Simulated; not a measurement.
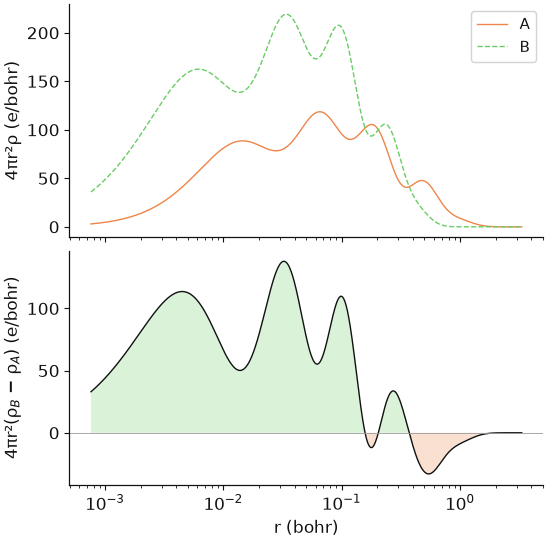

Two nuclei with the same 50 electrons, [Kr] 4d10 5s2 5p2 (high spin), were computed: Dy¹⁶⁺; Sg⁵⁶⁺. Computed with the in-house radial solver: scalar-relativistic Kohn-Sham, PBE, spin-polarised, spherical densities, finite nucleus.

The plot shows both radial densities and the radial density of run B less that of run A; on the logarithmic r axis, areas aren't charges.

> Which run is A and which is B? Where does the charge move?

A is Dy¹⁶⁺; B is Sg⁵⁶⁺. B holds 16 electrons more than A where the difference is positive (most at r = 0.033 bohr) and 16 electrons fewer where it is negative (most at r = 0.54 bohr), with no net change. The larger nuclear charge draws every shell in.

Time and hardware: of two timed runs behind this, the shorter took 0.28 s of wall time and the longer 0.29 s, on one thread (processor not recorded).
